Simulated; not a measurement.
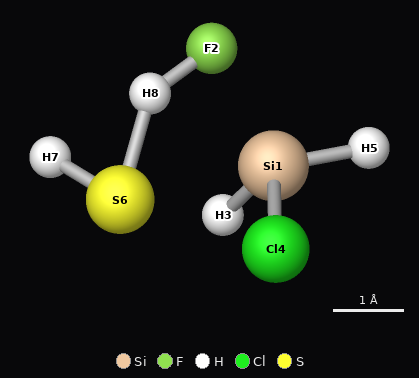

Fig. 1: The starting structure (ball-and-stick view, seen at a tilt; atoms are numbered from 1 in the order of the input). Bond lengths as drawn: Cl–Si 2.13 Å, F–H 1.17 Å, H–S 1.40 to 1.59 Å and H–Si 1.46 Å.

Run report: SiH$_{4}$SClF, geometry relaxation

System: SiH$_{4}$SClF.
Method: RHF/6-31G*.

The input holds or restrains some coordinates. It belongs to a series of runs on one base structure; here: pulled along the bonds that form and break, towards end A. Figures and captions count atoms from 1; the log counts them from 0 in places.

**What the program printed**
```
The last accepted step is kept in [file] (removed where the run ends without a failure and the disk answers)
Engine: dft, aarch64-unknown-linux-gnu
Functional definition: HF
  exchange = exact_x
  correlation = 0
809 factors; integrals over basis functions are off by at most 5.9e-4 eV
mean field evaluation 1: about -33946.2560 eV, gradient 2.7e1 eV
mean field evaluation 2: about -33946.3768 eV, gradient 2.7e1 eV
mean field evaluation 4: about -33948.3920 eV, gradient 2.5e0 eV
mean field evaluation 8: about -33948.4196 eV, gradient 3.4e-4 eV
mean field -33948.41964123 eV, -1247.5814107498 hartree, gradient 1.9e-5 eV, S^2 0.000000; 0 other end points of the search recorded, 0 dependent functions left out
the calculation of the forces begins
reference -33948.41964123 eV, -1247.5814107498 hartree; 30, 30 occupied and 50, 50 virtual orbitals, 809 factors
relax step   1: F+E_penalty+E_count = -33948.41964123 eV  Δ(F+E_penalty+E_count) = +0.000e0 eV  max|allowed force component| = 4.754e0 eV/Å  E_restraint = 28.16940560 eV  max|allowed force component, restraints' pulls added| = 3.150e1 eV/Å  Δτ_max = 0.0000 Å  (34 SCF iters, accepted)
  distance Si 0 - S 5 = 2.4600 Å
  distance H 7 - F 1 = 1.1674 Å
  distance Si 0 - F 1 = 1.9400 Å
  distance H 7 - S 5 = 1.5949 Å
these checks for a lower state are left out or cut short: starts, cluster_reference, orbital_swaps, neighbouring_geometries, increment
809 factors; integrals over basis functions are off by at most 8.2e-4 eV
mean field evaluation 16: about -33949.8837 eV, gradient 3.5e-4 eV
mean field -33949.88372933 eV, -1247.6352149953 hartree, gradient 3.0e-5 eV, S^2 0.000000; 0 other end points of the search recorded, 0 dependent functions left out
[... from here on the field's lines of each further geometry are left out, up to the last ...]
relax step   2: F+E_penalty+E_count = -33949.88372933 eV  Δ(F+E_penalty+E_count) = -1.464e0 eV  max|allowed force component| = 4.423e0 eV/Å  E_restraint = 13.67257524 eV  max|allowed force component, restraints' pulls added| = 2.447e1 eV/Å  Δτ_max = 0.1949 Å  (39 SCF iters, accepted)
relax step   3: F+E_penalty+E_count = -33951.28350099 eV  Δ(F+E_penalty+E_count) = -1.400e0 eV  max|allowed force component| = 4.582e0 eV/Å  E_restraint = 3.86105755 eV  max|allowed force component, restraints' pulls added| = 1.131e1 eV/Å  Δτ_max = 0.1949 Å  (33 SCF iters, accepted)
relax step   4: F+E_penalty+E_count = -33952.55563940 eV  Δ(F+E_penalty+E_count) = -1.272e0 eV  max|allowed force component| = 3.516e0 eV/Å  E_restraint = 0.30718553 eV  max|allowed force component, restraints' pulls added| = 3.589e0 eV/Å  Δτ_max = 0.1948 Å  (32 SCF iters, accepted)
relax step   5: F+E_penalty+E_count = -33953.39810395 eV  Δ(F+E_penalty+E_count) = -8.425e-1 eV  max|allowed force component| = 1.342e0 eV/Å  E_restraint = 0.00832202 eV  max|allowed force component, restraints' pulls added| = 9.359e-1 eV/Å  Δτ_max = 0.1941 Å  (32 SCF iters, accepted)
relax step   6: F+E_penalty+E_count = -33953.52058864 eV  Δ(F+E_penalty+E_count) = -1.225e-1 eV  max|allowed force component| = 1.051e0 eV/Å  E_restraint = 0.01987303 eV  max|allowed force component, restraints' pulls added| = 8.909e-1 eV/Å  Δτ_max = 0.1981 Å  (32 SCF iters, accepted)
relax step   7: F+E_penalty+E_count = -33953.54345931 eV  Δ(F+E_penalty+E_count) = -2.287e-2 eV  max|allowed force component| = 1.330e0 eV/Å  E_restraint = 0.01368657 eV  max|allowed force component, restraints' pulls added| = 7.459e-1 eV/Å  Δτ_max = 0.1949 Å  (32 SCF iters, accepted)
relax step   8: F+E_penalty+E_count = -33953.57760989 eV  Δ(F+E_penalty+E_count) = -3.415e-2 eV  max|allowed force component| = 8.046e-1 eV/Å  E_restraint = 0.03914842 eV  max|allowed force component, restraints' pulls added| = 4.483e-1 eV/Å  Δτ_max = 0.1999 Å  (31 SCF iters, accepted)
relax step   9: F+E_penalty+E_count = -33953.57530945 eV  Δ(F+E_penalty+E_count) = +2.300e-3 eV  max|allowed force component| = 8.880e-1 eV/Å  E_restraint = 0.02623329 eV  max|allowed force component, restraints' pulls added| = 2.221e-1 eV/Å  Δτ_max = 0.1126 Å  (31 SCF iters, accepted)
the calculation of the forces begins
reference -33953.58152753 eV, -1247.7711065725 hartree; 30, 30 occupied and 50, 50 virtual orbitals, 809 factors
relax step  10: F+E_penalty+E_count = -33953.58152753 eV  Δ(F+E_penalty+E_count) = -6.218e-3 eV  max|allowed force component| = 8.832e-1 eV/Å  E_restraint = 0.02565117 eV  max|allowed force component, restraints' pulls added| = 3.210e-2 eV/Å  Δτ_max = 0.0412 Å  (32 SCF iters, accepted)
```

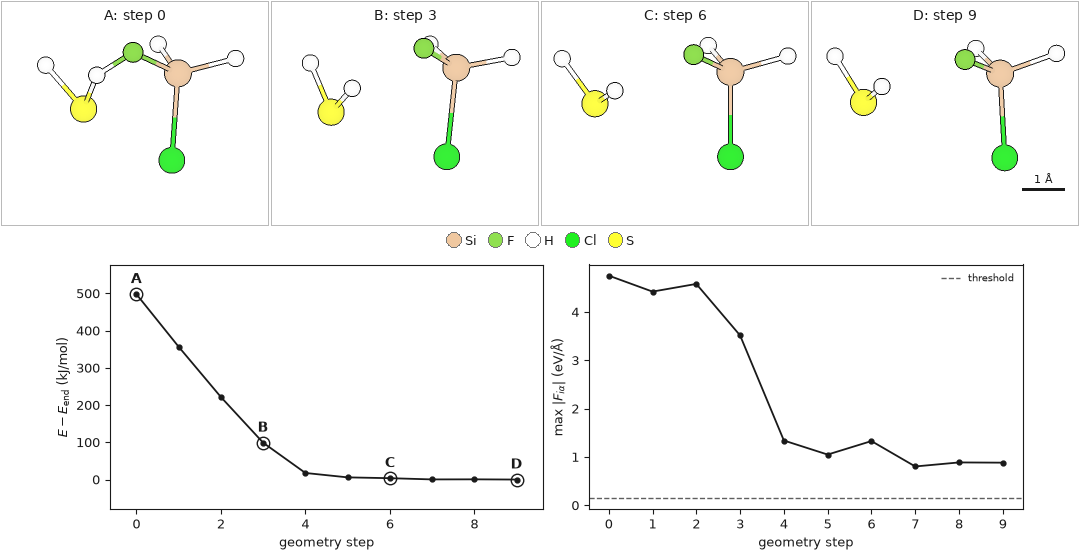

Fig. 2: Frames of the restrained relaxation (ball-and-stick view, seen at a tilt) above the curves, on which the letters mark them (the first geometry is step 0 here and step 1 in the log).

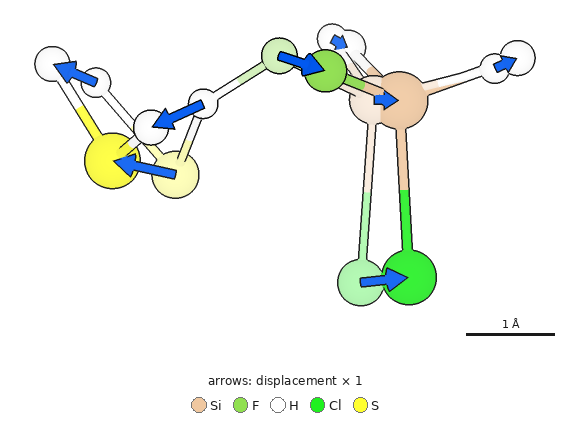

Fig. 3: Start (faint) and end (solid) with the displacements as blue arrows, at true length (ball-and-stick view, seen at a tilt). The two geometries are laid on each other by the best rigid fit. After 9 geometry steps the energy has fallen by 498.0 kJ/mol. The largest force component goes from 4.8 to 0.88 eV/Å. The atom that moves furthest after the best rigid fit is S6 (0.75 Å). Largest moves by element: S 0.75 Å, H 0.66 Å, F 0.60 Å, Cl 0.57 Å, Si 0.30 Å. Among the contacts that change: F2–H8 1.167 → 2.129 Å, Si1–F2 1.940 → 1.591 Å, S6–H8 1.595 → 1.363 Å, Si1–Cl4 2.128 → 2.046 Å. Among the angles that change: H7–S6–H8 72.9° → 94.5°, F2–Si1–H5 109.5° → 106.8°, Cl4–Si1–H5 109.5° → 107.2°. (Atoms are counted from 1 in the order of the input.)

```
  distance Si 0 - S 5 = 3.3769 Å
  distance H 7 - F 1 = 2.1293 Å
  distance Si 0 - F 1 = 1.5907 Å
  distance H 7 - S 5 = 1.3634 Å
809 factors; integrals over basis functions are off by at most 6.1e-4 eV
mean field -33953.58152753 eV, -1247.7711065725 hartree, gradient 1.4e-5 eV, S^2 0.000000; 1 other end points of the search recorded, 0 dependent functions left out
the calculation of the forces begins
reference -33953.58152753 eV, -1247.7711065725 hartree; 30, 30 occupied and 50, 50 virtual orbitals, 809 factors
Total energy: -33953.58152753 eV, -1247.7711065725 hartree
Atom 0 at    -0.169670    -0.203165    -0.129792 Å, force    -0.199386    -0.434542    -0.246949 eV/Å
Atom 1 at    -0.273931    -0.137991     1.456158 Å, force    -0.109529    -0.235612    -0.052716 eV/Å
Atom 2 at     1.210215    -0.071832    -0.572940 Å, force    -0.012820     0.012179     0.010993 eV/Å
Atom 3 at    -1.340885     1.275494    -0.921349 Å, force    -0.015025     0.011049    -0.015322 eV/Å
Atom 4 at    -0.750937    -1.482304    -0.540122 Å, force    -0.000742     0.020392     0.007429 eV/Å
Atom 5 at     1.326097     2.474186     1.283648 Å, force    -0.374344    -0.247679     0.883229 eV/Å
Atom 6 at     2.493276     2.124156     1.807895 Å, force     0.007059     0.002683     0.004444 eV/Å
Atom 7 at     0.592735     1.689056     2.123103 Å, force     0.704787     0.871529    -0.591109 eV/Å
Dipole moment:     0.331998    -0.420842     0.066695 e Å
```

**Trajectory as extended XYZ (Å, eV, eV/Å), 10 frames, from step=1 to step=10**
```
8
Properties=species:S:1:pos:R:3:forces:R:3 step=1 energy=-33948.41964
Si    0.0000    0.0000    0.0000    1.0846   2.1575   0.6655
F     0.0000    0.0000    1.9400   -0.7215  -1.8622  -2.2794
H     1.3768    0.0000   -0.4862   -0.2798  -1.1435  -0.1795
Cl   -1.0032    1.7381   -0.7093   -2.8814  -2.2155  -1.8610
H    -0.6877   -1.1914   -0.4862   -0.5704  -0.0297   0.8329
S     0.9222    2.1446    0.7757    4.2840   1.0868   4.7536
H     2.0187    1.9064    1.6129   -0.3489   0.6373  -1.1406
H     0.4601    1.0699    1.8597   -0.5666   1.3692  -0.7914
8
Properties=species:S:1:pos:R:3:forces:R:3 step=2 energy=-33949.88373
Si   -0.0409   -0.1018    0.0117    1.4382   3.3458   2.2878
F    -0.0523   -0.1235    1.8617   -0.7031  -1.5538  -4.0738
H     1.3649   -0.0145   -0.4851   -0.8860  -0.6825   0.3697
Cl   -1.0210    1.7069   -0.7181   -1.3991  -2.6167  -0.6018
H    -0.7041   -1.2108   -0.4845   -1.3024  -1.5302  -0.1274
S     0.9959    2.2934    0.8776    1.8280  -1.1668   4.4228
H     2.0376    1.9102    1.6183    1.0354   1.0244  -0.3562
H     0.5069    1.2075    1.8250   -0.0110   3.1798  -1.9212
8
Properties=species:S:1:pos:R:3:forces:R:3 step=3 energy=-33951.28350
Si   -0.0830   -0.1957    0.0399    2.3573   4.5818   2.0609
F    -0.1126   -0.2689    1.7468   -0.3923  -0.5859  -3.4031
H     1.3468   -0.0181   -0.4734   -1.3616  -0.6746   0.6535
Cl   -1.0270    1.6703   -0.7151   -0.7128  -2.6603   0.0422
H    -0.7264   -1.2418   -0.4944   -1.8930  -2.6493  -0.9972
S     1.0603    2.4035    0.9738    0.2199  -0.9272   2.6375
H     2.0658    1.9257    1.6205    2.4021   0.6843   0.3158
H     0.5630    1.3927    1.8086   -0.6196   2.2311  -1.3095
8
Properties=species:S:1:pos:R:3:forces:R:3 step=4 energy=-33952.55564
Si   -0.1034   -0.2524    0.0249    1.3034   3.5164  -0.8754
F    -0.1554   -0.3662    1.6064   -0.2228  -0.1406  -0.0967
H     1.3076   -0.0451   -0.4495   -0.8680  -0.5641   0.4135
Cl   -1.0513    1.5841   -0.7076   -0.2322  -2.1627   0.3147
H    -0.7788   -1.3133   -0.5312   -1.1349  -1.7050  -0.7893
S     1.1417    2.5325    1.0950   -0.1892  -0.6218   1.4664
H     2.1713    1.9636    1.6252    1.9782   0.3610   0.1895
H     0.5552    1.5644    1.8434   -0.6345   1.3169  -0.6227
8
Properties=species:S:1:pos:R:3:forces:R:3 step=5 energy=-33953.39810
Si   -0.1060   -0.2254   -0.0444   -0.4534   0.6650  -0.7541
F    -0.1739   -0.3333    1.5346   -0.1525  -0.0188   0.1988
H     1.2858   -0.1089   -0.4500    0.0001  -0.0851  -0.0660
Cl   -1.1730    1.4400   -0.7378    0.1418  -0.8274   0.2219
H    -0.8094   -1.3649   -0.5812   -0.0852  -0.3876  -0.1571
S     1.2403    2.5783    1.2257   -0.6259  -0.7427   1.0285
H     2.3551    2.0199    1.6520    0.3667   0.0550   0.1216
H     0.4680    1.6618    1.9076    0.8084   1.3416  -0.5936
8
Properties=species:S:1:pos:R:3:forces:R:3 step=6 energy=-33953.52059
Si   -0.1241   -0.2395   -0.1057   -0.1690   0.4391  -0.3752
F    -0.1117   -0.2070    1.4844   -0.2600  -0.3942  -0.0981
H     1.2496   -0.1727   -0.5887   -0.0530  -0.0220  -0.0441
Cl   -1.2312    1.3647   -0.8079    0.0971  -0.4079   0.0935
H    -0.8332   -1.4184   -0.5688   -0.0542  -0.2602   0.0837
S     1.2695    2.5233    1.2502   -0.6414  -0.4035   1.0226
H     2.3909    2.0545    1.7652    0.2281  -0.0020   0.1030
H     0.4770    1.7626    2.0779    0.8524   1.0507  -0.7853
8
Properties=species:S:1:pos:R:3:forces:R:3 step=7 energy=-33953.54346
Si   -0.1576   -0.2324   -0.1216   -0.1024  -0.1418  -0.1429
F    -0.1632   -0.2045    1.4740   -0.2454  -0.3123  -0.2706
H     1.2162   -0.1551   -0.5988   -0.0525   0.0219  -0.0480
Cl   -1.2890    1.3334   -0.8257    0.0581  -0.1419   0.0642
H    -0.8291   -1.4468   -0.5723   -0.0283  -0.0920   0.0895
S     1.3310    2.4790    1.2193   -0.0657  -0.5084   1.3301
H     2.4509    2.1795    1.9023   -0.4243   0.1485  -0.2977
H     0.5279    1.7145    2.0295    0.8605   1.0259  -0.7244
8
Properties=species:S:1:pos:R:3:forces:R:3 step=8 energy=-33953.57761
Si   -0.1680   -0.2015   -0.1322   -0.3554  -0.4060  -0.1688
F    -0.3378   -0.1109    1.4468    0.0543  -0.3303   0.0261
H     1.2163   -0.0058   -0.5443   -0.0949  -0.0672   0.0055
Cl   -1.3899    1.2508   -0.8930   -0.0015   0.0236  -0.1802
H    -0.6988   -1.5090   -0.5453    0.0799   0.1533   0.0093
S     1.3682    2.4666    1.2670   -0.5003  -0.1488   0.8046
H     2.5009    2.0701    1.8188    0.1873  -0.0223   0.0442
H     0.5960    1.7072    2.0888    0.6307   0.7978  -0.5406
8
Properties=species:S:1:pos:R:3:forces:R:3 step=9 energy=-33953.57531
Si   -0.1684   -0.1948   -0.1224   -0.1591  -0.6470  -0.3777
F    -0.2553   -0.1496    1.4640   -0.1447  -0.1523  -0.0363
H     1.2067   -0.1108   -0.5839    0.0826   0.1232   0.0492
Cl   -1.3130    1.2896   -0.9342   -0.0527   0.0454   0.0336
H    -0.7577   -1.4686   -0.5390   -0.0670   0.0309   0.0376
S     1.2967    2.4930    1.3056   -0.3077  -0.2963   0.8605
H     2.4855    2.1277    1.7718   -0.0493   0.0080   0.0072
H     0.5926    1.6812    2.1447    0.6981   0.8880  -0.5741
8
Properties=species:S:1:pos:R:3:forces:R:3 step=10 energy=-33953.58153
Si   -0.1697   -0.2032   -0.1298   -0.1994  -0.4345  -0.2469
F    -0.2739   -0.1380    1.4562   -0.1095  -0.2356  -0.0527
H     1.2102   -0.0718   -0.5729   -0.0128   0.0122   0.0110
Cl   -1.3409    1.2755   -0.9213   -0.0150   0.0110  -0.0153
H    -0.7509   -1.4823   -0.5401   -0.0007   0.0204   0.0074
S     1.3261    2.4742    1.2836   -0.3743  -0.2477   0.8832
H     2.4933    2.1242    1.8079    0.0071   0.0027   0.0044
H     0.5927    1.6891    2.1231    0.7048   0.8715  -0.5911
```

This output came from the following input.

**Input file**
```yaml
crystal:
  periodic: [false, false, false]
  atoms:
    - { symbol: Si, position_ang: [0.0, 0.0, 0.0] }
    - { symbol: F, position_ang: [0.0, 0.0, 1.94] }
    - { symbol: H, position_ang: [1.3768, 0.0, -0.4862] }
    - { symbol: Cl, position_ang: [-1.0032, 1.7381, -0.7093] }
    - { symbol: H, position_ang: [-0.6877, -1.1914, -0.4862] }
    - { symbol: S, position_ang: [0.9222, 2.1446, 0.7757] }
    - { symbol: H, position_ang: [2.0187, 1.9064, 1.6129] }
    - { symbol: H, position_ang: [0.4601, 1.0699, 1.8597] }
basis:
  gaussian: { orbitals: "6-31G*" }
hamiltonian:
  xc: hf
relax:
  f_tol: 0.15
  max_steps: 25
  restrain:
    - { distance: [0, 5], at: 3.36, k: 30.0 }
    - { distance: [7, 1], at: 2.12, k: 30.0 }
    - { distance: [0, 1], at: 1.59, k: 30.0 }
    - { distance: [7, 5], at: 1.4, k: 30.0 }
```

Command:
```bash
dft run input.yaml --threads 1 --pin off --max-ram 2048MiB --backend cpu --events-out ev --progress --plain --runs-dir out
```

**Key numbers**

```csv
quantity,value
outcome,converged under the restraints of the input
total energy,−33953.5815 eV
mean-field energy,−33953.5815 eV
"largest force (length of the vector) at the end, held atoms and coordinates included",1.267 eV/Å
hardware,"1 thread of Arm Neoverse V1, 24 GiB of memory available, shared host"
wall time,24 s
peak memory,0.15 GiB
```
